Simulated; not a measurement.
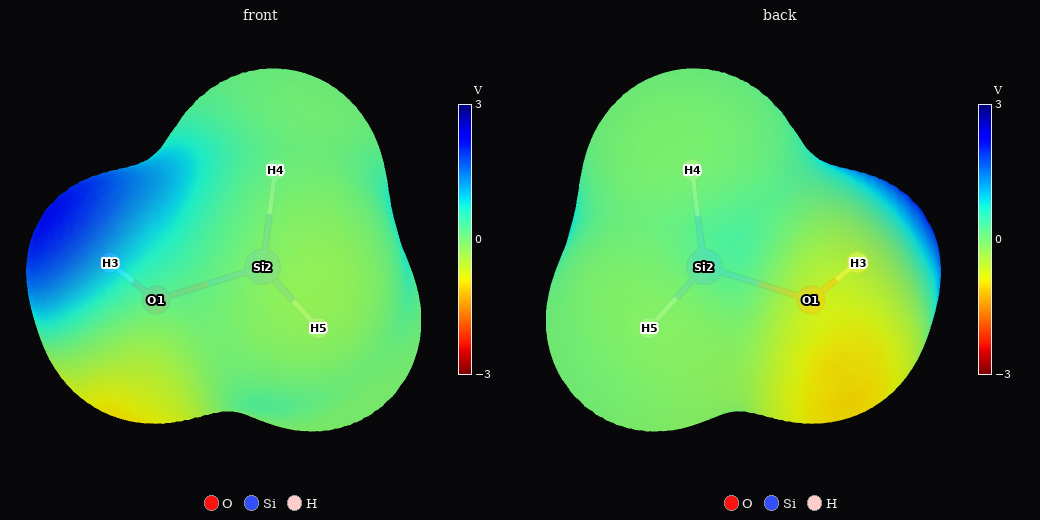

H$_{3}$OSi (SMILES O[SiH2]) (doublet). The electrostatic potential painted on the density surface at 0.001 e/bohr³, seen from the front and from behind; the colour scale runs from red (negative) to blue (positive).

Geometry: PBE0-D4/def2-TZVP.

Method: isolated molecule in a Gaussian basis; Kohn-Sham density functional theory, functional PBE0.

```xyz
5

O     0.6203   -0.8744    0.7985
Si    1.1458   -0.0965   -0.5612
H     1.1935   -0.8526    1.5664
H     1.5499    1.3129   -0.2580
H    -0.0047   -0.1165   -1.5038
```

Describe the electrostatic potential map.

Answer. The most negative region (about −1.0 V) lies over O1, the most positive (about +2.2 V) over H3. O1 is a likely acceptor of a hydrogen bond.

Time and hardware: the run behind this (5 atoms in its input) took 5.4 s of wall time on 2 threads of Intel Xeon at 2.5 GHz (Skylake/Cascade Lake). The host was shared, and the program was a development build.
